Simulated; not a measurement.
Ni₂Ge: geometry relaxation

The run: geometry relaxation of Ni₂Ge (P6/mmm, 3 atoms in the cell). Method and program: DFT PBE, scalar-relativistic, plane waves, PAW, no spin polarisation.

The structure was made by a generator, so it may or may not be a known phase. Figures and captions count atoms from 1; the log counts them from 0 in places.

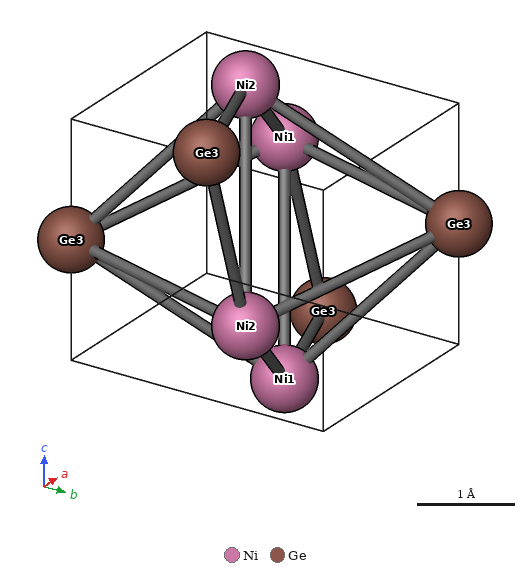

Fig. 1: The structure as given in the input (ball-and-stick view of the cell of the calculation, seen at an oblique angle; atoms are numbered from 1 in the order of the input). Near neighbours in the crystal (not all of them lie inside the picture): Ni has 6 Ge at 2.68 Å and 5 Ni at 2.35 to 2.57 Å; Ge has 2 Ge at 2.57 Å and 12 Ni at 2.68 Å.

Results in brief:

| quantity | value |
| --- | --- |
| outcome | converged |
| space group (tolerance 0.01 Å) | P6/mmm (191) |
| electrons treated | 50 |
| free energy | −15974.1296 eV |
| Fermi energy | 16.880 eV |
| gap on the k-point mesh | none (metallic) |
| pressure | 0.08 GPa |
| final volume | 37.09 Å³ |
| largest force (length of the vector) at the end | under 0.001 eV/Å |
| final cell | a = 4.050 Å, b = 4.050 Å, c = 2.611 Å, α = 90.00°, β = 90.00°, γ = 120.00° |
| hardware | 1 thread of Intel Xeon (Granite Rapids), 192 GiB of memory available, shared host |
| wall time | 4.8 s |
| peak memory | 0.4 GiB |

The run has no spin polarisation, so a magnetic state may lie lower.

Input file:
```yaml
crystal:
  lattice:
    - [4.0777362053, 0.0, 0.0]
    - [-2.0388681027, 3.5314231437, 0.0]
    - [0.0, 0.0, 2.5711906366]
  atoms:
    - { symbol: Ni, position: [0.3333333333, 0.6666666667, 0.0] }
    - { symbol: Ni, position: [0.6666666667, 0.3333333333, 0.0] }
    - { symbol: Ge, position: [0.0, 0.0, 0.5] }
basis:
  ecutwfc: 420
kpoints:
  mp_grid: { grid: [6, 6, 6] }
hamiltonian:
  xc: pbe
scf:
  occupations: { method: gaussian, width: 0.1 }
  lower_state_search: "off"
output:
  forces: true
  stress: true
  eigenvalues: true
relax:
  adjacent_minimum: "off"
  f_tol: 0.04
  max_steps: 70
  cell: { stress_tol: 0.4 }
```

Command:
```bash
dft run input.yaml --threads 1 --pin off --max-ram 2560MiB --backend cpu --events-out ev --progress --plain --runs-dir out
```

What the program printed:
```
Engine: dft, x86_64-unknown-linux-gnu
Pseudopotentials: kind: paw
Pseudopotential: Ni, paw, valence charge 18, recommended cutoff 420 eV (normal), Ni.paw
Pseudopotential: Ge, paw, valence charge 14, recommended cutoff 420 eV (normal), Ge.paw
Functional definition: PBE
  parameter kappa = 0.804
  parameter beta = 0.06672455060314922
  exchange = pbe_x(kappa = kappa, mu = beta*pi^2/3)
  correlation = pbe_c(beta = beta)
Crystal: 3 atoms, lattice volume = 37.026 Å³
Basis set: ecut = 420 eV, 717 PW (Γ), exchange–correlation on 60×60×36 points (8 copies of the dense FFT grid, shifted against one another)
Bands: 30, of which v1, the nominal top of the filled ones, is band 25 counted from 1 (24 counted from 0)
Symmetry: 24 space group operations
Space group: P6/mmm (ITA 191), of the structure as read, at distance tolerance 3.3e-5 Å
k-points: 28 of 216
Non-local potential: Ni, projectors of the file, l = 0: 3, l = 1: 2, l = 2: 3, l = 3: 1
Non-local potential: Ge, projectors of the file, l = 0: 2, l = 1: 2, l = 2: 3, l = 3: 1
PAW form: soft (Blöchl's): semilocal exchange-correlation on the pseudo side does not see the compensation charge
PAW one-centre angular grid: Ni, 590 points (default); XC on 64 Gauss nodes
PAW one-centre angular grid: Ge, 590 points (default); XC on 64 Gauss nodes
Initial density: superposition of atomic densities (neutral atoms: chi_scale 0, normalization atom), corrected by the library's trained network
Initial wavefunctions: pseudopotential atomic-orbital guess
Functional: x = pbe(κ = 0.804, μ = 0.2195149727645171), c = pbe(β = 0.06672455060314922)
SCF iter   1: F=—  HF=-15974.123630 eV  |F-HF|=—  |Δ(HF+E_count)|=         —  Δρ=9.52e-3  dr2=2.76e-2  ethr=1.77e-3  ⟨swp⟩=5.2  Hψ=2858  notcnv=0
preconditioner: auto → none  [metal: Δε(μ)=0.033 eV  Ē_g=13.867 eV  σ=0.100 eV  W_gap=0.18  n_scr=8 (ndim 8)  ℏωp=35.6 eV  f_vac=0.000  D(μ)=2.41/eV (n_scr^D=26)  sad-step TF]
SCF iter   2: F=—  HF=-15974.122336 eV  |F-HF|=—  |Δ(HF+E_count)|=   1.29e-3  Δρ=5.65e-3  dr2=1.17e-2  ethr=5.51e-5  ⟨swp⟩=1.5  Hψ=1132  notcnv=0
SCF iter   3: F=—  HF=-15974.121044 eV  |F-HF|=—  |Δ(HF+E_count)|=   1.29e-3  Δρ=2.14e-3  dr2=1.01e-3  ethr=2.34e-5  ⟨swp⟩=1.4  Hψ=837  notcnv=0
SCF iter   4: F=—  HF=-15974.120881 eV  |F-HF|=—  |Δ(HF+E_count)|=   1.63e-4  Δρ=2.47e-4  dr2=4.28e-6  ethr=2.02e-6  ⟨swp⟩=2.0  Hψ=1257  notcnv=0
SCF iter   5: F=—  HF=-15974.120909 eV  |F-HF|=—  |Δ(HF+E_count)|=   2.85e-5  Δρ=5.15e-5  dr2=1.07e-6  ethr=8.57e-9  ⟨swp⟩=2.1  Hψ=1428  notcnv=0
SCF iter   6: F=-15974.120909 eV  HF=-15974.120909 eV  |F-HF|=1.13e-7  |Δ(HF+E_count)|=   6.51e-7  Δρ=1.52e-5  dr2=4.96e-8  ethr=2.00e-10  ⟨swp⟩=5.6  Hψ=4094  notcnv=0
SCF 1 converged in 6 iterations: F = -15974.120909 eV  dr2 = 4.96e-8
  greatest PAW one-centre occupation: 1.001 electrons in one spin orbital (limit 2), on the Ni atom at site 1 (counted from 0), in its partial waves of l = 1
relax step   1: F+E_penalty+E_count = -15974.12090851 eV  Δ(F+E_penalty+E_count) = +0.000e0 eV  max|allowed force component| = 1.311e-16 eV/Å  Δτ_max = 0.0000 Å  P = +0.014 GPa  Ω = 37.026 Å³  (6 SCF iters, dr2 threshold 1.00e-7 eV, accepted)
Crystal: 3 atoms, lattice volume = 37.090 Å³
Initial density: handed on by an earlier stage of this run
Initial wavefunctions: those handed on with the density
iter 1 solved again at ethr=3.71e-7 eV; its pass at ethr=3.10e-3 eV (dr2=1.86e-4 eV) is discarded
SCF iter   1: F=—  HF=-15974.127309 eV  |F-HF|=—  |Δ(HF+E_count)|=         —  Δρ=1.06e-3  dr2=1.86e-4  ethr=3.71e-7  ⟨swp⟩=3.0  Hψ=4467  notcnv=0
preconditioner: auto → none  [metal: Δε(μ)=0.034 eV  Ē_g=13.854 eV  σ=0.100 eV  W_gap=0.19  n_scr=8 (ndim 8)  ℏωp=35.6 eV  f_vac=0.000  D(μ)=2.64/eV (n_scr^D=32)]
SCF iter   2: F=—  HF=-15974.127275 eV  |F-HF|=—  |Δ(HF+E_count)|=   3.46e-5  Δρ=4.86e-4  dr2=2.78e-5  ethr=3.71e-7  ⟨swp⟩=1.2  Hψ=859  notcnv=0
iter 3 did not close the SCF: its close was put off for the readings that it lacked (scf_convergence_deferred on its scf_iter line)
SCF iter   3: F=-15974.127270 eV  HF=-15974.127270 eV  |F-HF|=2.72e-8  |Δ(HF+E_count)|=   4.69e-6  Δρ=3.46e-5  dr2=1.49e-7  ethr=5.55e-8  ⟨swp⟩=2.0  Hψ=1106  notcnv=0
iter 4 did not close the SCF: its close was put off for the readings that it lacked (scf_convergence_deferred on its scf_iter line)
SCF iter   4: F=-15974.127270 eV  HF=-15974.127270 eV  |F-HF|=4.63e-8  |Δ(HF+E_count)|=   1.01e-7  Δρ=1.85e-5  dr2=4.46e-8  ethr=2.99e-10  ⟨swp⟩=2.0  Hψ=1541  notcnv=0
iter 5 did not close the SCF: its close was put off for the readings that it lacked (scf_convergence_deferred on its scf_iter line)
SCF iter   5: F=-15974.127270 eV  HF=-15974.127270 eV  |F-HF|=1.95e-9  |Δ(HF+E_count)|=   1.23e-8  Δρ=4.42e-6  dr2=2.34e-9  ethr=8.91e-11  ⟨swp⟩=2.0  Hψ=1317  notcnv=0
SCF iter   6: F=-15974.127270 eV  HF=-15974.127270 eV  |F-HF|=1.00e-10  |Δ(HF+E_count)|=  3.09e-10  Δρ=6.94e-7  dr2=4.94e-11  ethr=4.67e-12  ⟨swp⟩=2.0  Hψ=2523  notcnv=0
SCF 2 converged in 6 iterations: F = -15974.127270 eV  dr2 = 4.94e-11
relax step   2: F+E_penalty+E_count = -15974.12727024 eV  Δ(F+E_penalty+E_count) = -6.362e-3 eV  max|allowed force component| = 2.005e-17 eV/Å  Δτ_max = 0.0000 Å  P = -0.106 GPa  Ω = 37.090 Å³  energy of the carried Pulay correction = -1.041e-5 eV  (6 SCF iters, dr2 threshold 3.00e-7 eV, accepted)
Crystal: 3 atoms, lattice volume = 37.094 Å³
iter 1 solved again at ethr=3.36e-7 eV; its pass at ethr=3.10e-3 eV (dr2=1.68e-4 eV) is discarded
SCF iter   1: F=—  HF=-15974.129623 eV  |F-HF|=—  |Δ(HF+E_count)|=         —  Δρ=1.09e-3  dr2=1.71e-4  ethr=3.36e-7  ⟨swp⟩=3.0  Hψ=4511  notcnv=0
preconditioner: auto → none  [metal: Δε(μ)=0.028 eV  Ē_g=13.832 eV  σ=0.100 eV  W_gap=0.16  n_scr=8 (ndim 8)  ℏωp=35.6 eV  f_vac=0.000  D(μ)=2.62/eV (n_scr^D=26)]
SCF iter   2: F=—  HF=-15974.129584 eV  |F-HF|=—  |Δ(HF+E_count)|=   3.86e-5  Δρ=4.87e-4  dr2=2.74e-5  ethr=3.36e-7  ⟨swp⟩=1.5  Hψ=879  notcnv=0
SCF iter   3: F=—  HF=-15974.129579 eV  |F-HF|=—  |Δ(HF+E_count)|=   4.73e-6  Δρ=4.43e-5  dr2=3.03e-7  ethr=5.48e-8  ⟨swp⟩=2.1  Hψ=1124  notcnv=0
iter 4 did not close the SCF: its close was put off for the readings that it lacked (scf_convergence_deferred on its scf_iter line)
SCF iter   4: F=-15974.129579 eV  HF=-15974.129579 eV  |F-HF|=6.03e-8  |Δ(HF+E_count)|=   6.71e-8  Δρ=1.89e-5  dr2=5.80e-8  ethr=6.06e-10  ⟨swp⟩=2.0  Hψ=1540  notcnv=0
iter 5 did not close the SCF: its close was put off for the readings that it lacked (scf_convergence_deferred on its scf_iter line)
SCF iter   5: F=-15974.129579 eV  HF=-15974.129579 eV  |F-HF|=1.04e-9  |Δ(HF+E_count)|=   1.62e-8  Δρ=5.04e-6  dr2=2.56e-9  ethr=1.16e-10  ⟨swp⟩=2.0  Hψ=1313  notcnv=0
SCF iter   6: F=-15974.129579 eV  HF=-15974.129579 eV  |F-HF|=9.82e-11  |Δ(HF+E_count)|=  4.67e-10  Δρ=7.06e-7  dr2=6.40e-11  ethr=5.11e-12  ⟨swp⟩=1.9  Hψ=2473  notcnv=0
SCF 3 converged in 6 iterations: F = -15974.129579 eV  dr2 = 6.40e-11
relax step   3: F+E_penalty+E_count = -15974.12957931 eV  Δ(F+E_penalty+E_count) = -2.309e-3 eV  max|allowed force component| = 3.701e-17 eV/Å  Δτ_max = 0.0000 Å  P = +0.080 GPa  Ω = 37.094 Å³  energy of the carried Pulay correction = +3.600e-6 eV  (6 SCF iters, dr2 threshold 3.00e-7 eV, accepted)
Initial wavefunctions: pseudopotential atomic-orbital guess (no wavefunctions were taken with the density)
iter 1 solved again at ethr=2.31e-8 eV; its pass at ethr=3.10e-3 eV (dr2=1.15e-5 eV) is discarded
SCF iter   1: F=—  HF=-15974.128883 eV  |F-HF|=—  |Δ(HF+E_count)|=         —  Δρ=8.09e-4  dr2=5.02e-6  ethr=2.31e-8  ⟨swp⟩=3.1  Hψ=5401  notcnv=0
preconditioner: auto → none  [metal: Δε(μ)=0.028 eV  Ē_g=13.832 eV  σ=0.100 eV  W_gap=0.15  n_scr=8 (ndim 8)  ℏωp=35.6 eV  f_vac=0.000  D(μ)=2.63/eV (n_scr^D=32)]
SCF iter   2: F=—  HF=-15974.129400 eV  |F-HF|=—  |Δ(HF+E_count)|=   5.17e-4  Δρ=4.05e-4  dr2=1.28e-6  ethr=1.00e-8  ⟨swp⟩=1.0  Hψ=840  notcnv=0
SCF iter   3: F=—  HF=-15974.129558 eV  |F-HF|=—  |Δ(HF+E_count)|=   1.58e-4  Δρ=1.86e-5  dr2=6.69e-8  ethr=2.55e-9  ⟨swp⟩=1.0  Hψ=841  notcnv=0
iter 4 did not close the SCF: its close was put off for the readings that it lacked (scf_convergence_deferred on its scf_iter line)
SCF iter   4: F=-15974.129558 eV  HF=-15974.129558 eV  |F-HF|=5.82e-10  |Δ(HF+E_count)|=   3.47e-9  Δρ=1.98e-6  dr2=9.09e-10  ethr=1.34e-10  ⟨swp⟩=2.0  Hψ=1226  notcnv=0
iter 5 did not close the SCF: its close was put off for the readings that it lacked (scf_convergence_deferred on its scf_iter line)
SCF iter   5: F=-15974.129558 eV  HF=-15974.129558 eV  |F-HF|=4.91e-11  |Δ(HF+E_count)|=  1.71e-10  Δρ=6.54e-7  dr2=8.88e-11  ethr=1.82e-12  ⟨swp⟩=2.4  Hψ=1413  notcnv=0
SCF iter   6: F=-15974.129558 eV  HF=-15974.129558 eV  |F-HF|=3.64e-12  |Δ(HF+E_count)|=  1.09e-11  Δρ=1.12e-7  dr2=2.48e-12  ethr=1.00e-12  ⟨swp⟩=2.4  Hψ=2585  notcnv=0
SCF 4 converged in 6 iterations: F = -15974.129558 eV  dr2 = 2.48e-12
relax step   4: F+E_penalty+E_count = -15974.12955769 eV  Δ(F+E_penalty+E_count) = +2.162e-5 eV  max|allowed force component| = 5.243e-17 eV/Å  Δτ_max = 0.0000 Å  P = +0.079 GPa  Ω = 37.094 Å³  stress off target by 1.70e-1 GPa  SCF on the basis re-selected at this cell (its energy is not comparable with the rows above)  (6 SCF iters)
```

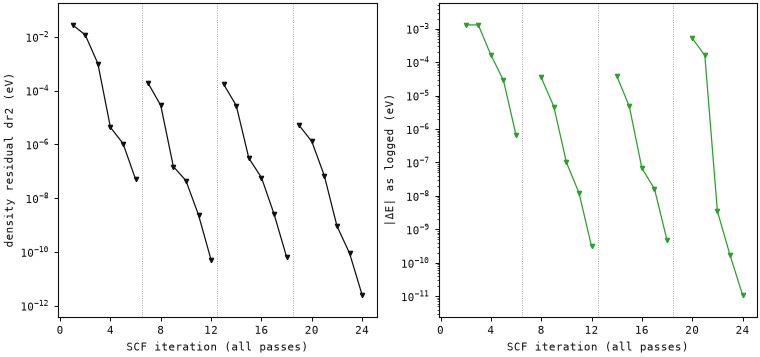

Fig. 2: Convergence of the self-consistent field: density residual dr2 and size of the energy change against the SCF iteration. The dotted lines part the SCF passes of the relaxation: geometry steps, rejected trials and re-solves on a re-selected basis. The passes take 6, 6, 6 and 6 iterations.

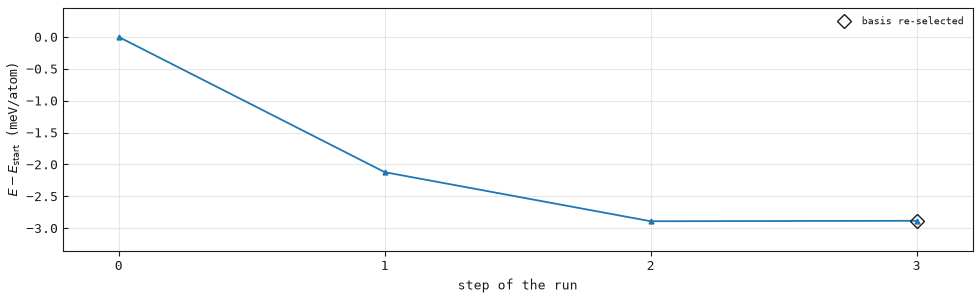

Fig. 3: Progress of the relaxation, step by step (the first geometry is step 0 here and step 1 in the log).

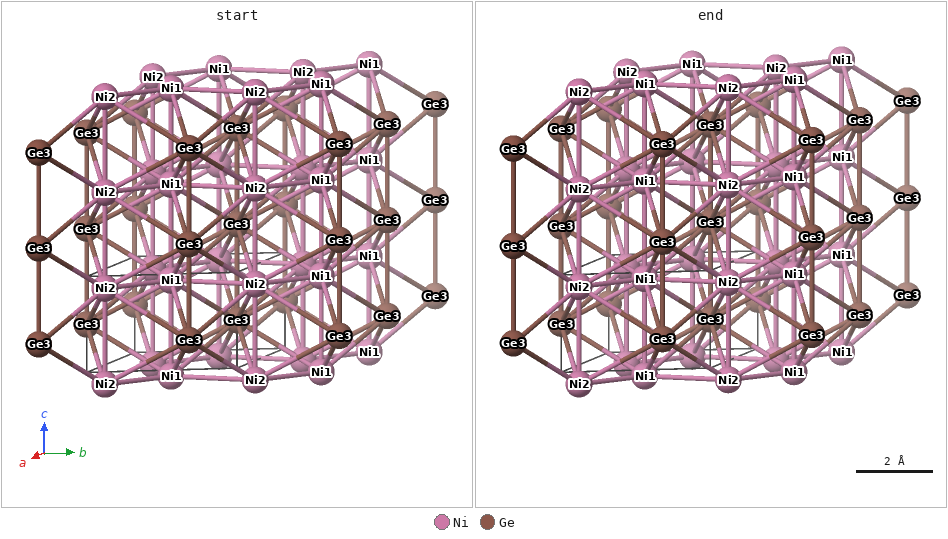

Fig. 4: Before (left) and after (right) the relaxation, at one scale (ball-and-stick view of the cell of the calculation, repeated 2 × 2 × 3, seen slightly off an axis). The atoms keep their places relative to the cell (all moves are under 0.005 Å). Cell: a = b 4.078 → 4.050 Å (−0.7 %), c 2.571 → 2.611 Å (+1.6 %). Volume +0.2 %. Among the contacts that change: Ni1–Ni1 2.571 → 2.611 Å, Ge3–Ge3 2.571 → 2.611 Å, Ni1–Ni2 2.354 → 2.338 Å, Ni1–Ge3 2.682 → 2.678 Å. The space group stays P6/mmm (No. 191). After 2 geometry steps the energy has fallen by 2.9 meV per atom. All forces vanish by symmetry, so only the cell relaxes. Pressure: 0.01 GPa at the start and 0.08 GPa at the end. A last SCF at the same geometry on a re-selected plane-wave basis shifts the energy by +0.0 meV per atom. (Atoms are counted from 1 in the order of the input.)

```
basis re-selected at this cell: Δ(F+E_penalty+E_count) = +2.162e-5 eV, ΔP = -0.000 GPa vs the last step (what re-selecting the basis moved, of the pressure what is left beyond the Pulay correction that the steps carried, after the strain that the cell walked since its last selection, with what the two solves' SCF thresholds leave and, on support functions, any second-order correction that the steps lacked; it is no measure of the basis error at this ecutwfc). This SCF's stress stands 1.70e-1 GPa from its target on what of the cell is left free (relax.cell.stress_tol is 4.00e-1 GPa) and its largest allowed force component is 5.24e-17 eV/Å (relax.f_tol is 4.00e-2 eV/Å): within both
SCF converged after 6 iterations
Free energy (F): -15974.129558 eV
Harris-Foulkes:  -15974.129558 eV  (|F-HF|=3.64e-12)
Internal energy: -15974.116393 eV  (E = F + TS)
E sigma→0 (E₀):  -15974.122975 eV
Entropy (-TS):   -0.013165 eV (-4.388 meV/atom)
Fermi energy:    16.880194 eV
--- Per-component energies (eV) ---
  E_band       = -652.010534
  E_kinetic    = 681.734506
  E_local      = -9258.504157  (includes V_loc(G=0)·N_el)
  E_nonlocal   = 1702.967617
  E_hartree    = 3945.428555
  E_xc         = -244.815390
  E_vxc        = -283.006067  (∫ρ·V_xc dr)
  E_paw        = -5291.772231  (= ΣΔE_a)
  E_vpaw       = -1386.060678  (= ΣTr[D̂ρ^β])
  E_aug_tail   = 0.001174  (compensation charges beyond the density's cutoff)
  E_ewald      = -7509.156467
  E_smearing   = -0.013165  (= −TS)
  E_closure    = -0.000000  (closes the sum)
  Σ components = -15974.129558   (vs F -15974.129558, Δ=0.00e0)
--- Forces (eV/Å), atoms counted from 1 ---
  atom   1  Ni    -0.00000000    -0.00000000     0.00000000
  atom   2  Ni     0.00000000     0.00000000     0.00000000
  atom   3  Ge    -0.00000000    -0.00000000     0.00000000
  max |Σ_I F_I| component: 9.25e-18 eV/Å
--- Stress (GPa, compression-positive) ---
        0.033660      -0.000000       0.000000
        0.000000       0.033660       0.000000
        0.000000       0.000000       0.170403
  P = ⅓ Tr σ = 0.0792 GPa (0.792 kbar)
--- Band table (eV; the first three rows and the last of 28) ---
  k-point 0: bands = ["-86.1320", "-86.0930", "-46.6553", "-46.6553", "-46.5008", "-46.5008", "-46.4367", "-46.4053", "-8.4952", "-8.2569", "-8.2569", "-8.2541", "-8.2541", "3.9890", "12.5841", "12.5841", "13.6268", "14.5159", "14.5159", "14.6006", "15.4355", "15.4355", "16.2265", "16.2265", "17.4533", "19.1370", "19.1370", "19.9814", "19.9814", "24.0706"]
  k-point 1: bands = ["-86.1305", "-86.0916", "-46.6535", "-46.6535", "-46.4994", "-46.4994", "-46.4547", "-46.4219", "-8.4231", "-8.2857", "-8.2857", "-8.2509", "-8.2509", "4.6043", "12.9347", "12.9347", "13.7879", "14.4204", "14.4204", "15.1036", "15.1488", "15.1488", "15.9868", "15.9868", "17.8321", "19.4231", "19.4231", "20.6250", "20.9042", "20.9042"]
  k-point 2: bands = ["-86.1275", "-86.0888", "-46.6499", "-46.6499", "-46.4967", "-46.4967", "-46.4905", "-46.4551", "-8.3428", "-8.3428", "-8.2790", "-8.2446", "-8.2446", "6.4351", "12.7501", "13.7932", "13.7932", "14.0421", "14.0421", "14.9678", "14.9678", "15.4344", "15.4344", "16.2375", "17.1250", "19.3571", "20.2214", "20.2214", "23.0498", "23.0498"]
  k-point 27: bands = ["-86.1067", "-86.1067", "-46.6653", "-46.5720", "-46.5720", "-46.4900", "-46.4900", "-46.4782", "-8.3728", "-8.3728", "-8.2370", "-8.2370", "-8.2036", "9.7889", "11.1706", "12.8820", "12.8820", "14.2316", "14.2316", "14.9261", "15.8416", "15.9743", "15.9941", "15.9941", "16.6814", "17.8641", "17.8641", "19.0144", "19.0144", "25.9651"]
--- Relaxed structure (3 steps of the walk, 3 accepted, 1 SCFs on fresh bases) ---
  F+E_penalty+E_count = -15974.12955769 eV   max|allowed force component| = 5.243e-17 eV/Å   (the final SCF, on the basis selected at the relaxed cell)
  cell:  # Å, volume = 37.0936 Å³
    - [4.0500535921962895, 2.8671523279806618e-11, 0.0]
    - [-2.025026796122975, 3.507449297516072, 0.0]
    - [0.0, 0.0, 2.61123855584143]
  atoms:
    - { symbol: Ni, position: [0.3333333333333334, 0.6666666666666667, 0.0] }
    - { symbol: Ni, position: [0.6666666666666667, 0.3333333333333334, 0.0] }
    - { symbol: Ge, position: [1.1442459822070553e-35, 1.8936435762311065e-36, 0.5] }
```

Trajectory as extended XYZ (Å, eV, eV/Å), 4 frames, from step=1 to step=4:
```
3
Lattice="4.0777 0.0000 0.0000 -2.0389 3.5314 0.0000 0.0000 0.0000 2.5712" Properties=species:S:1:pos:R:3:forces:R:3 step=1 energy=-15974.12091 pressure_GPa=0.01
Ni    0.0000    2.3543    0.0000    0.0000   0.0000   0.0000
Ni    2.0389    1.1771    0.0000    0.0000   0.0000   0.0000
Ge    0.0000    0.0000    1.2856    0.0000   0.0000   0.0000
3
Lattice="4.0651 0.0000 0.0000 -2.0325 3.5204 0.0000 0.0000 0.0000 2.5917" Properties=species:S:1:pos:R:3:forces:R:3 step=2 energy=-15974.12727 pressure_GPa=-0.11
Ni    0.0000    2.3470    0.0000    0.0000   0.0000   0.0000
Ni    2.0325    1.1735    0.0000    0.0000   0.0000   0.0000
Ge    0.0000    0.0000    1.2959    0.0000   0.0000   0.0000
3
Lattice="4.0501 0.0000 0.0000 -2.0250 3.5074 0.0000 0.0000 0.0000 2.6112" Properties=species:S:1:pos:R:3:forces:R:3 step=3 energy=-15974.12958 pressure_GPa=0.08
Ni    0.0000    2.3383    0.0000    0.0000   0.0000   0.0000
Ni    2.0250    1.1691    0.0000    0.0000   0.0000   0.0000
Ge    0.0000    0.0000    1.3056    0.0000   0.0000   0.0000
3
Lattice="4.0501 0.0000 0.0000 -2.0250 3.5074 0.0000 0.0000 0.0000 2.6112" Properties=species:S:1:pos:R:3:forces:R:3 step=4 energy=-15974.12956 pressure_GPa=0.08
Ni    0.0000    2.3383    0.0000    0.0000   0.0000   0.0000
Ni    2.0250    1.1691    0.0000    0.0000   0.0000   0.0000
Ge    0.0000    0.0000    1.3056    0.0000   0.0000   0.0000
```
